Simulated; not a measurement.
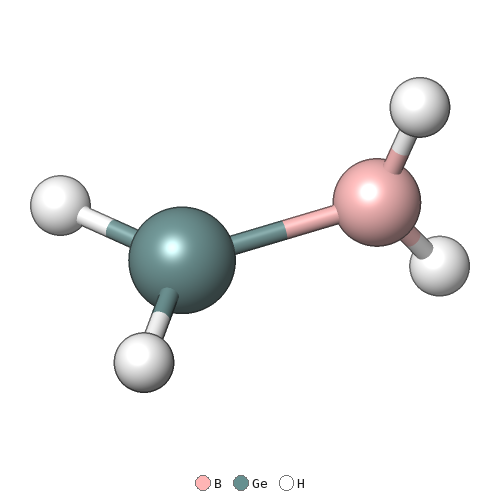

The species has charge +1 and is a spin singlet. The geometry was computed by an optimisation with PBE0-D4/def2-TZVP. No frequency run is at hand to confirm it as a minimum. Level of theory: RKS PBE0-D4/def2-TZVPP.

Give the LUMO energy (Kohn–Sham orbital) at this level.

Answer. −9.28 eV.

Give the HOMO energy (Kohn–Sham orbital) at this level.

Answer. −15.10 eV.

Time and hardware: the PBE0-D4/def2-TZVPP run behind this (6 atoms in its input) took 1.4 s on 2 threads of Arm Neoverse V1. The host was shared, and the program was a development build.
